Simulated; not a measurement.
# Dielectric response of BaS (110) films, part 4 of 5

Aim: the electronic and static ε of rocksalt BaS (110) from films of several thicknesses in a field.

Plane-wave DFT, PBEsol, built-in PAW.

So far, equivalent conductor thickness p/(ε₀AE) (Å): step 6 (response with the atoms held, 10 atoms, units 5) 9.67; step 9 (ions relaxed) 11.7; step 14 (16 atoms, units 8) 15.0.

### Step 17. The relaxed film, single point, 24 atoms, units 12

The next thickness, treated alike, so that differences show the interior and the faces cancel.

Contents of input.yaml:

```yaml
crystal:
  lattice:
    - [4.51841233, 0.0, 0.0]
    - [0.0, 6.39, 0.0]
    - [0.0, 0.0, 42.8512678248]
  atoms:
    - { symbol: Ba, position: [0.5, 0.5, 0.2177178892] }
    - { symbol: S, position: [0.5, 0.0, 0.2179450007] }
    - { symbol: Ba, position: [0.0, 0.0, 0.2649772737] }
    - { symbol: S, position: [0.0, 0.5, 0.2643132264] }
    - { symbol: Ba, position: [0.5, 0.5, 0.3188926884] }
    - { symbol: S, position: [0.5, 0.0, 0.3195386081] }
    - { symbol: Ba, position: [0.0, 0.0, 0.3701767029] }
    - { symbol: S, position: [0.0, 0.5, 0.3696320001] }
    - { symbol: Ba, position: [0.5, 0.5, 0.4221707883] }
    - { symbol: S, position: [0.5, 0.0, 0.4226020417] }
    - { symbol: Ba, position: [0.0, 0.0, 0.4741145332] }
    - { symbol: S, position: [0.0, 0.5, 0.4737413686] }
    - { symbol: Ba, position: [0.5, 0.5, 0.5258854684] }
    - { symbol: S, position: [0.5, 0.0, 0.5262586317] }
    - { symbol: Ba, position: [0.0, 0.0, 0.5778292127] }
    - { symbol: S, position: [0.0, 0.5, 0.5773979599] }
    - { symbol: Ba, position: [0.5, 0.5, 0.629823298] }
    - { symbol: S, position: [0.5, 0.0, 0.630367998] }
    - { symbol: Ba, position: [0.0, 0.0, 0.6811073117] }
    - { symbol: S, position: [0.0, 0.5, 0.6804613929] }
    - { symbol: Ba, position: [0.5, 0.5, 0.7350227257] }
    - { symbol: S, position: [0.5, 0.0, 0.7356867716] }
    - { symbol: Ba, position: [0.0, 0.0, 0.7822821104] }
    - { symbol: S, position: [0.0, 0.5, 0.7820549978] }
kpoints:
  mp_grid: { grid: [6, 4, 1] }
hamiltonian:
  xc: pbesol
scf:
  occupations: { method: fixed }
  convergence: { dr2_threshold: 1.0e-09 }
efield:
  axis: 3
  dipole_correction: true
  ramp_position: 0.97
  ramp_width: 0.06
output:
  eigenvalues: true
  dos: { projected: true, e_range: [-7, 7] }
  write_potential: true
  write_density: true
  volumetric_format: npy
checkpoint:
  write: end12.run
  compress: false
  write_wavefunctions: false
```

Run with:

```console
$ dft run input.yaml --threads 4 --pin off --max-ram 8192MiB --backend cpu --events-out ev --progress --plain --runs-dir out
```

Numbers of over 12 decimals in the logs are rounded to 6 here.

What it wrote:

```text
[...]
Crystal: 24 atoms, lattice volume = 1237.230 Å³
Basis set: ecut = 420 eV, 24165 PW (Γ)
Bands: 120, of which v1, the nominal top of the filled ones, is band 96 counted from 1 (95 counted from 0)
Symmetry: 4 space group operations
k-points: 12 of 24
[...]
k-point 0: bands = [... 92 lower, 2.2343, 2.2344, 2.4646, 2.4671, 4.1391, 4.4386, 4.8701, 4.9099, ... 20 higher]
  k-point 1: bands = [... 92 lower, 2.1332, 2.1343, 2.4065, 2.4080, 4.2978, 4.5628, 4.9727, 5.0770, ... 20 higher]
  k-point 2: bands = [... 92 lower, 2.0847, 2.0847, 2.3532, 2.3532, 4.6747, 4.6747, 5.0671, 5.0671, ... 20 higher]
  k-point 11: bands = [... 92 lower, 1.9578, 1.9578, 2.2068, 2.2069, 5.7299, 5.7299, 6.1285, 6.1285, ... 20 higher]
[key lines of the parts left out:]
SCF converged after 10 iterations
Free energy (F): -81018.963991 eV
Fermi energy:    2.467068 eV
Dipole field:    D = -0.000000 V/Å  (p = -0.000000 e·Å, saw-weighted, corrected)
Work function:   Φ+ = 3.8964 eV   Φ− = 3.8964 eV
```

Run time: 96 s. Hardware: 4 threads of Intel Xeon at 2.70GHz, shared host; peak memory 3.8 GiB.

Running mean over 2.259 Å of the planar mean; the ramp of the sawtooth is left out. Electron's electrostatic potential energy less the highest filled level against z:

```tsv
z (Å)	electron's electrostatic potential energy less the highest filled level (eV)
5.0	3.89
7.5	3.08
10.0	-3.16
12.5	-2.12
15.0	-2.66
17.5	-2.44
20.0	-2.45
22.5	-2.42
25.0	-2.43
27.5	-2.56
30.0	-2.16
32.5	-3.28
35.0	2.07
37.5	3.89
```

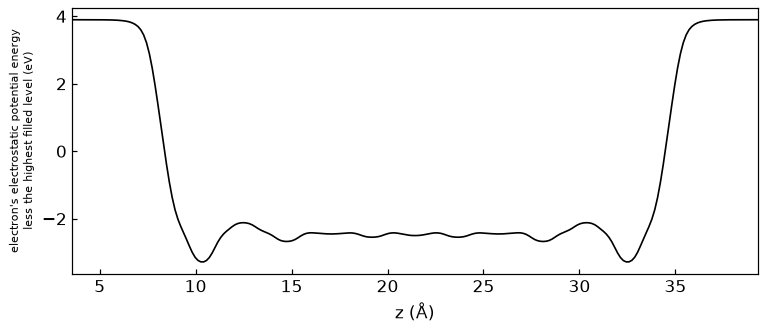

Electron's electrostatic potential energy less the highest filled level against z.

The gap is 1.63 eV, with the valence edge 3.90 eV and the conduction edge 2.27 eV under the upper vacuum level.

### Step 18. Single point, 24 atoms, units 12, field 0.1 V/Å

Edit input.yaml of step 17 so:

```diff
@@ -36,3 +36,3 @@
   occupations: { method: fixed }
-  convergence: { dr2_threshold: 1.0e-09 }
+  convergence: { dr2_threshold: 1.0e-10 }
 efield:
@@ -42,5 +42,4 @@
   ramp_width: 0.06
+  amplitude: 0.1
 output:
-  eigenvalues: true
-  dos: { projected: true, e_range: [-7, 7] }
   write_potential: true
@@ -48,5 +47 @@
   volumetric_format: npy
-checkpoint:
-  write: end12.run
-  compress: false
-  write_wavefunctions: false
```

What it wrote:

```text
[...]
Crystal: 24 atoms, lattice volume = 1237.230 Å³
Basis set: ecut = 420 eV, 24165 PW (Γ)
Bands: 120, of which v1, the nominal top of the filled ones, is band 96 counted from 1 (95 counted from 0)
Symmetry: 4 space group operations
k-points: 12 of 24
[...]
k-point 0: bands = [... 92 lower, 2.2411, 2.3863, 2.4700, 2.6921, 4.0954, 4.4400, 4.6051, 4.8901, ... 20 higher]
  k-point 1: bands = [... 92 lower, 1.9447, 2.1824, 2.3428, 2.6336, 4.2478, 4.5717, 4.7597, 4.9820, ... 20 higher]
  k-point 2: bands = [... 92 lower, 1.8941, 2.1284, 2.2937, 2.5795, 4.5314, 4.7768, 4.9259, 5.0519, ... 20 higher]
  k-point 11: bands = [... 92 lower, 1.7357, 1.9637, 2.1835, 2.4489, 5.4515, 5.9813, 6.0039, 6.0069, ... 20 higher]
[key lines of the parts left out:]
SCF converged after 13 iterations
Free energy (F): -81018.981593 eV
Fermi energy:    2.692130 eV
Dipole field:    D = 0.051492 V/Å  (p = 0.352071 e·Å, saw-weighted, corrected)
```

Run time: 1.8 min. Hardware: 4 threads; peak memory 3.8 GiB; 6.8 min of CPU time.

The dipole is 0.352 e·Å, and the gap on the mesh 1.343 eV.

### Step 19. Single point, 24 atoms, units 12, field -0.1 V/Å

Edit input.yaml of step 18 so:

```diff
@@ -42,3 +42,3 @@
   ramp_width: 0.06
-  amplitude: 0.1
+  amplitude: -0.1
 output:
```

What it wrote:

```text
[...]
Crystal: 24 atoms, lattice volume = 1237.230 Å³
Basis set: ecut = 420 eV, 24165 PW (Γ)
Bands: 120, of which v1, the nominal top of the filled ones, is band 96 counted from 1 (95 counted from 0)
Symmetry: 4 space group operations
k-points: 12 of 24
[...]
k-point 0: bands = [... 92 lower, 2.2411, 2.3863, 2.4700, 2.6921, 4.0954, 4.4400, 4.6051, 4.8902, ... 20 higher]
  k-point 1: bands = [... 92 lower, 1.9447, 2.1824, 2.3428, 2.6336, 4.2478, 4.5717, 4.7597, 4.9820, ... 20 higher]
  k-point 2: bands = [... 92 lower, 1.8941, 2.1284, 2.2937, 2.5795, 4.5314, 4.7768, 4.9258, 5.0519, ... 20 higher]
  k-point 11: bands = [... 92 lower, 1.7357, 1.9637, 2.1835, 2.4489, 5.4514, 5.9813, 6.0039, 6.0068, ... 20 higher]
[key lines of the parts left out:]
SCF converged after 13 iterations
Free energy (F): -81018.981594 eV
Fermi energy:    2.692125 eV
Dipole field:    D = -0.051492 V/Å  (p = -0.352071 e·Å, saw-weighted, corrected)
```

Wall time 2 min (4 threads); peak memory 3.8 GiB.

The dipole is -0.352 e·Å, and the gap on the mesh 1.343 eV.

### Step 20. Response with the atoms held, 24 atoms, units 12

This step: plane-wave DFT, PBEsol, built-in PAW; response to a field along the normal, atoms held.

Local field over the applied field, running mean. From the potentials at -0.1 and 0.1 V/Å; running mean over 2.259 Å, taken twice. Local field over applied field against z:

```tsv
z (Å)	local field over applied field
5.0	0.989
7.5	0.683
10.0	0.155
12.5	0.222
15.0	0.189
17.5	0.206
20.0	0.200
22.5	0.201
25.0	0.204
27.5	0.192
30.0	0.221
32.5	0.148
35.0	0.585
37.5	0.980
```

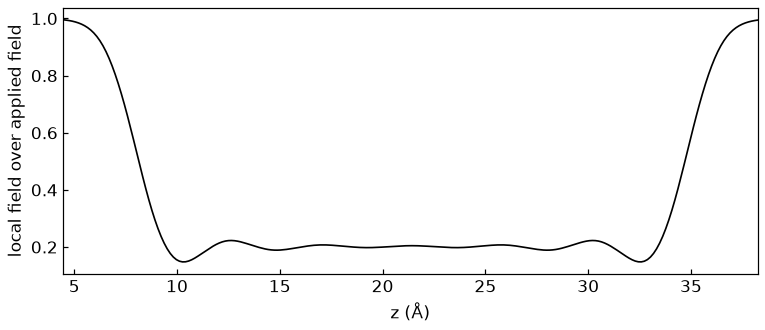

Local field over applied field against z.

The induced dipole is that of a conductor 22.07 Å thick.

### Step 21. Relaxing in the field, 24 atoms, units 12, field 0.05 V/Å

This step: plane-wave DFT, PBEsol, built-in PAW.

The same pair of relaxations in the field for this thickness.

Edit input.yaml of step 19 so:

```diff
@@ -42,3 +42,6 @@
   ramp_width: 0.06
-  amplitude: -0.1
+  amplitude: 0.05
+relax:
+  f_tol: 0.0006
+  max_steps: 70
 output:
```

What it wrote:

```text
[...]
Crystal: 24 atoms, lattice volume = 1237.230 Å³
Basis set: ecut = 420 eV, 24165 PW (Γ), exchange–correlation on 64×90×576 points (8 copies of the dense FFT grid, shifted against one another)
Bands: 120, of which v1, the nominal top of the filled ones, is band 96 counted from 1 (95 counted from 0)
Symmetry: 4 space group operations
k-points: 12 of 24
[...]
- { symbol: S, position: [0.0, 0.5, 0.577340] }
    - { symbol: Ba, position: [0.5, 0.5, 0.629864] }
    - { symbol: S, position: [0.5, 0.0, 0.630349] }
    - { symbol: Ba, position: [0.0, 0.0, 0.681206] }
    - { symbol: S, position: [0.0, 0.5, 0.680382] }
    - { symbol: Ba, position: [0.5, 0.5, 0.735029] }
    - { symbol: S, position: [0.5, 0.0, 0.735713] }
    - { symbol: Ba, position: [0.0, 0.0, 0.782402] }
    - { symbol: S, position: [0.0, 0.5, 0.781935] }
[key lines of the parts left out:]
SCF converged after 5 iterations
Free energy (F): -81018.968692 eV
Fermi energy:    2.501605 eV
Dipole field:    D = 0.030293 V/Å  (p = 0.207125 e·Å, saw-weighted, corrected)
```

Run time: 4.4 min. Hardware: 4 threads; peak memory 3.3 GiB; 16 min of CPU time.

Step by step:

```tsv
step	energy less that of the first step (eV)	largest force component (eV/Å)
1	0.0000	0.0274
2	0.0000	0.0340
3	-0.0008	0.0009
4	-0.0008	0.0004
```

Relaxation step 2 was tried and not accepted.

Forces are held to the 4 operations that the run works with; a distortion that breaks them can't arise in this run.

Final coordinates:

```xyz
24
Lattice="4.5184 0.0000 0.0000 0.0000 6.3900 0.0000 0.0000 0.0000 42.8513" Properties=species:S:1:pos:R:3
Ba    2.2592    3.1950    9.3336
S     2.2592    0.0000    9.3331
Ba    0.0000    0.0000   11.3539
S     0.0000    3.1950   11.3263
Ba    2.2592    3.1950   13.6682
S     2.2592    0.0000   13.6883
Ba    0.0000    0.0000   15.8636
S     0.0000    3.1950   15.8378
Ba    2.2592    3.1950   18.0933
S     2.2592    0.0000   18.1061
Ba    0.0000    0.0000   20.3184
S     0.0000    3.1950   20.2984
Ba    2.2592    3.1950   22.5372
S     2.2592    0.0000   22.5489
Ba    0.0000    0.0000   24.7637
S     0.0000    3.1950   24.7397
Ba    2.2592    3.1950   26.9905
S     2.2592    0.0000   27.0113
Ba    0.0000    0.0000   29.1905
S     0.0000    3.1950   29.1552
Ba    2.2592    3.1950   31.4969
S     2.2592    0.0000   31.5262
Ba    0.0000    0.0000   33.5269
S     0.0000    3.1950   33.5069
```

The relaxation took 4 steps and lowered the energy by 7.8e-4 eV; the largest force on the free atoms ends at 3.8e-4 eV/Å.

The dipole is 0.207 e·Å, and the gap on the mesh 1.594 eV.

### Step 22. Relaxing in the field, 24 atoms, units 12, field -0.05 V/Å

The opposite sign, again from the field-free geometry; the difference of the two cancels what relaxes without a field.

Edit input.yaml of step 21 so:

```diff
@@ -42,3 +42,3 @@
   ramp_width: 0.06
-  amplitude: 0.05
+  amplitude: -0.05
 relax:
```

What it wrote:

```text
[...]
Crystal: 24 atoms, lattice volume = 1237.230 Å³
Basis set: ecut = 420 eV, 24165 PW (Γ), exchange–correlation on 64×90×576 points (8 copies of the dense FFT grid, shifted against one another)
Bands: 120, of which v1, the nominal top of the filled ones, is band 96 counted from 1 (95 counted from 0)
Symmetry: 4 space group operations
k-points: 12 of 24
[...]
- { symbol: S, position: [0.0, 0.5, 0.577466] }
    - { symbol: Ba, position: [0.5, 0.5, 0.629799] }
    - { symbol: S, position: [0.5, 0.0, 0.630400] }
    - { symbol: Ba, position: [0.0, 0.0, 0.681030] }
    - { symbol: S, position: [0.0, 0.5, 0.680563] }
    - { symbol: Ba, position: [0.5, 0.5, 0.735039] }
    - { symbol: S, position: [0.5, 0.0, 0.735683] }
    - { symbol: Ba, position: [0.0, 0.0, 0.782186] }
    - { symbol: S, position: [0.0, 0.5, 0.782198] }
[key lines of the parts left out:]
SCF converged after 5 iterations
Free energy (F): -81018.968692 eV
Fermi energy:    2.501606 eV
Dipole field:    D = -0.030293 V/Å  (p = -0.207126 e·Å, saw-weighted, corrected)
```

The job ended after 4.1 min (4 threads; peak memory 3.3 GiB).

Step by step:

```tsv
step	energy less that of the first step (eV)	largest force component (eV/Å)
1	0.0000	0.0274
2	0.0000	0.0340
3	-0.0008	0.0009
4	-0.0008	0.0004
```

Relaxation step 2 was tried and not accepted.

The run keeps the 4 symmetry operations that it works with, so distortions that break them were not tested.

Final coordinates:

```xyz
24
Lattice="4.5184 0.0000 0.0000 0.0000 6.3900 0.0000 0.0000 0.0000 42.8513" Properties=species:S:1:pos:R:3
Ba    2.2592    3.1950    9.3244
S     2.2592    0.0000    9.3444
Ba    0.0000    0.0000   11.3543
S     0.0000    3.1950   11.3250
Ba    2.2592    3.1950   13.6607
S     2.2592    0.0000   13.6960
Ba    0.0000    0.0000   15.8608
S     0.0000    3.1950   15.8400
Ba    2.2592    3.1950   18.0876
S     2.2592    0.0000   18.1115
Ba    0.0000    0.0000   20.3140
S     0.0000    3.1950   20.3023
Ba    2.2592    3.1950   22.5328
S     2.2592    0.0000   22.5529
Ba    0.0000    0.0000   24.7580
S     0.0000    3.1950   24.7451
Ba    2.2592    3.1950   26.9877
S     2.2592    0.0000   27.0134
Ba    0.0000    0.0000   29.1830
S     0.0000    3.1950   29.1630
Ba    2.2592    3.1950   31.4973
S     2.2592    0.0000   31.5250
Ba    0.0000    0.0000   33.5177
S     0.0000    3.1950   33.5182
```

The relaxation took 4 steps and lowered the energy by 7.8e-4 eV; the largest force on the free atoms ends at 3.8e-4 eV/Å.

The dipole is -0.207 e·Å, and the gap on the mesh 1.594 eV.

### Step 23. Response with the atoms relaxed, 24 atoms, units 12

This step: plane-wave DFT, PBEsol, built-in PAW; response to a field along the normal, atoms relaxed.

Numbers from this step:

```
equivalent conductor thickness p/(ε₀AE) : 25.96 Å
inner field over outer field            : 0.08229
local ε in the middle                   : 12.15
```

The local field over applied field oscillates, so the rows of the table below give means over windows of 4.46 Å about each position, cut where the curve ends. Its maxima inside the range that stand out by 2 % of the span (Å: value): 12.1: 0.191, 16.5: 0.118, 21.4: 0.0871, 26.3: 0.118, 30.8: 0.191. Its minima: 10.0: -0.0482, 14.3: -0.0112, 18.7: 0.0381, 24.1: 0.0382, 28.6: -0.0112, 32.9: -0.0482.

Local field over the applied field, running mean. From the potentials at -0.05 and 0.05 V/Å; running mean over 2.259 Å, taken twice. The local field over applied field by z; means over each step:

```tsv
z (Å)	local field over applied field
6.69	0.704
11.15	0.0777
15.61	0.0618
20.07	0.0656
24.53	0.0691
28.99	0.0752
33.45	0.173
37.91	0.918
```

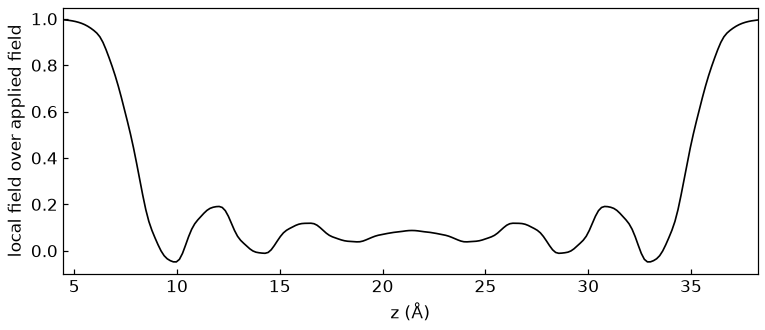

Local field over applied field against z.

The induced dipole is that of a conductor 25.96 Å thick.

### Step 24. Electronic ε from the series

This step: plane-wave DFT, PBEsol, built-in PAW; permittivity from the thickness series, atoms held.

Each added layer adds t(1 − 1/ε) to the dipole term, so the slope against thickness gives ε without a choice of where the film ends.

Numbers from this step:

```yaml
slope: 0.7974
intercept_of_the_fit: 2.772 Å
eps_of_the_interior: 4.935
```

Equivalent conductor thickness against distance between the outer atoms:

```tsv
distance between the outer atoms (Å)	equivalent conductor thickness (Å)
8.64	9.67
15.30	15.0
24.19	22.1
```

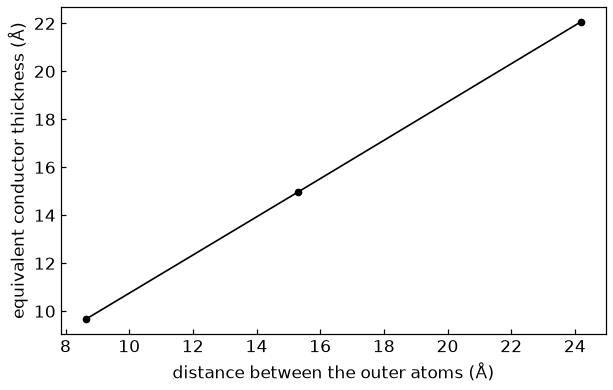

Equivalent conductor thickness, plotted against distance between the outer atoms.

By hand, from the thinnest and the thickest film: slope = (22.065 − 9.667) / (24.192 − 8.642) = 0.797, so ε = 1/(1 − 0.797) = 4.93.

### Step 25. Static ε from the series

This step: plane-wave DFT, PBEsol, built-in PAW; permittivity from the thickness series, atoms relaxed.

The same fit for the relaxed films. The nearer its slope lies to 1, the more ε hangs on small errors.

Numbers from this step:

| Quantity | Value |
| --- | --- |
| slope | 0.9146 |
| intercept of the fit | 3.833 Å |
| ε of the interior | 11.71 |

Table of equivalent conductor thickness by distance between the outer atoms:

```tsv
distance between the outer atoms (Å)	equivalent conductor thickness (Å)
8.64	11.7
24.19	26.0
```

By hand, from the thinnest and the thickest film: slope = (25.962 − 11.739) / (24.194 − 8.644) = 0.915, so ε = 1/(1 − 0.915) = 11.7. One nm of such a film has the capacitance of 3.9/11.7 = 0.33 nm of SiO₂ (its equivalent oxide thickness).

(Continued in part 5 of 5.)

[Logs are printed without paths, hosts, clocks, repeated set-up lines and the standing remarks that a program may print on its own settings, such as how far it seeks lower states.]

[Hosts, paths, dates, database ids (printed as entryN), source tags and the programs' standing remarks are cut or masked in the printed files.]

[Maps of the electrostatic potential energy from the program leave out the sawtooth potential of an applied field or a dipole correction, so their vacuum need not be flat; planar profiles and work functions include it.]
